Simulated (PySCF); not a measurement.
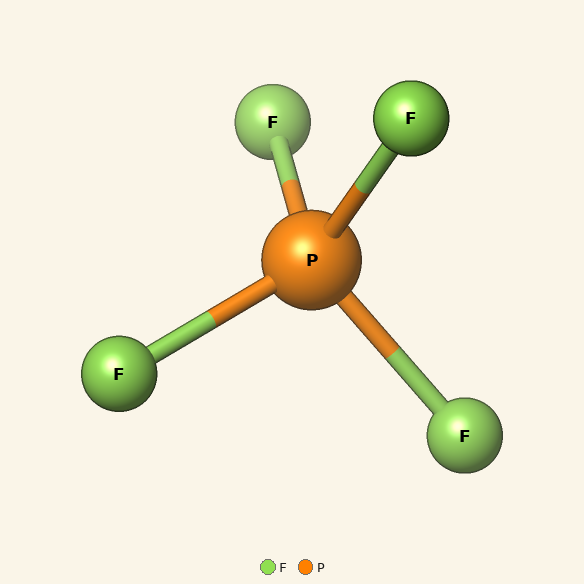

Orthographic view. Depth is shown by fading: the farther an atom, the more it takes the colour of the background. Charge +1, singlet. Geometry: a frame of a GFN2-xTB molecular-dynamics simulation, not a minimum.

Write the InChI string.

InChI=1S/F4P/c1-5(2,3)4/q+1

Time and hardware: the PBE0/pcSseg-1 NMR shielding run behind this (5 atoms in its input) needed 9.8 s (wall time) on one thread (processor not recorded).
